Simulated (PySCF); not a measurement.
**C₈H₉N (SMILES [H]/N=C\C1=CC=CC=CC1): density, localisation and related maps**

Input file:

```
{"job": {"kind": "uv", "xc": "PBE0", "basis": "def2-SVPD", "nstates": 6, "ntriplets": 2}, "charge": 0, "multiplicity": 1}
N      3.042383    -0.546800    -0.694779
C      2.176196     0.370736    -0.732186
C      0.874252     0.439486    -0.084433
C     -0.020172     1.389080    -0.450761
C     -1.392729     1.423010    -0.062922
C     -2.164549     0.329615     0.153753
C     -1.719966    -1.027047     0.029859
C     -0.483095    -1.451092     0.322846
C      0.499242    -0.544821     0.987117
H      2.790006    -1.354050    -0.124221
H      2.428795     1.228121    -1.353145
H      0.303454     2.174242    -1.123252
H     -1.875403     2.392064    -0.094231
H     -3.228637     0.475488     0.289220
H     -2.449799    -1.733507    -0.344208
H     -0.176388    -2.461266     0.091421
H      1.366338    -1.085621     1.365008
H      0.021313    -0.011321     1.813258
```

Launched as:

```sh
OMP_NUM_THREADS=1 python probes_run.py task.json out
```

Geometry: GFN2-xTB.

The calculation used PBE0/def2-SVPD, SCF density, gas phase (PySCF 2.14.0).

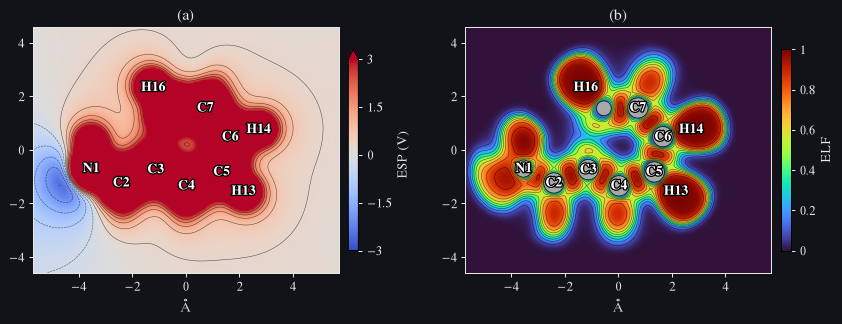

Figure 1. (a) molecular electrostatic potential; (b) electron localisation function on the plane of atoms C5, C6 and H14. Grey discs cover the atomic cores in the ELF map.

> Interpret the plot.

- The plane passes through N, C and H nuclei.
- C–N (1.26 Å): the ELF peaks at about 0.90 between the atoms: a multiple bond.
- C–C (1.35 Å): the ELF peaks at about 0.95 between the atoms (localised, covalent bonding).
- C–C (1.43 Å): the ELF peaks at about 0.95 between the atoms; localised, covalent bonding.
- C–H (1.08 Å): the ELF climbs to about 1 towards the hydrogen, as it does in any bond to H; an ordinary covalent bond to hydrogen.
- The ELF also peaks beside N1, away from the bonds: lone-pair regions.
- In this plane, outside the dense part of the molecule, the potential is most negative (−2.5 V) near N1.

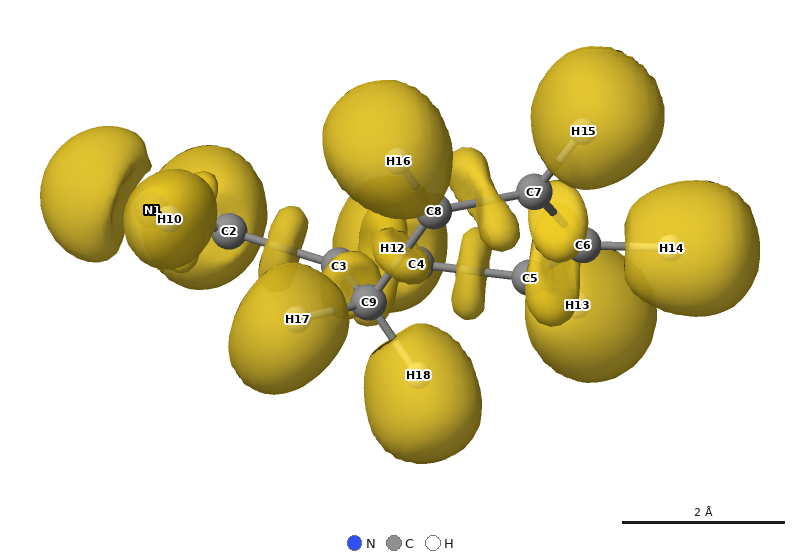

Figure 2. Isosurface of the electron localisation function at 0.85 (yellow), seen from one side. Core shells and regions of very low density are left out.

> Identify the bonds, lone pairs and shells in this picture.

The ELF exceeds this value in eight regions between bonded C–C atoms (shared pairs), one region between bonded C–N atoms (shared pairs), nine regions around hydrogen nuclei and one lobe on N, pointing away from the bonds (lone pairs). Along the contacts the grid gives the following. C–C (1.34 Å): the ELF peaks at about 0.95 between the atoms (a short, multiple covalent bond).

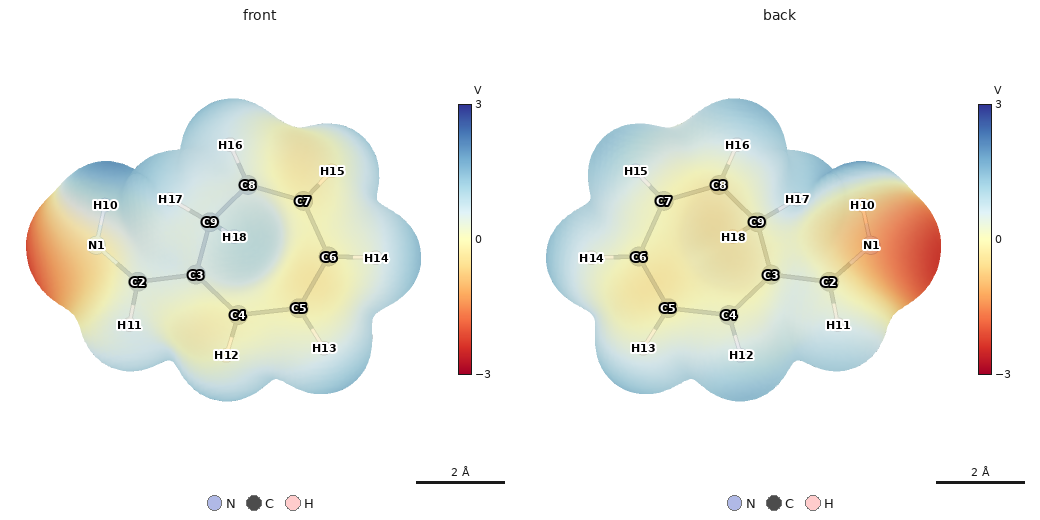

Figure 3. The electrostatic potential painted on the density surface at 0.004 e/bohr³, seen from the front and from behind; the colour scale runs from red (negative) to blue (positive).

> Which sites attract a positive test charge, and which a negative one?

A positive charge is drawn to the negative regions and a negative charge to the positive ones. The most negative region (about −2.3 V) lies over N1, the most positive (about +1.8 V) over H10. N1 is a likely acceptor of a hydrogen bond.

> How polar is the molecule by this calculation?

Its dipole moment is 2.82 D.

Time and hardware: the TDDFT PBE0/def2-SVPD run behind this (18 atoms in its input) took 87 s on one thread of Intel Xeon Platinum 8175M, with a peak memory of 1 GiB. The host was shared with other jobs.
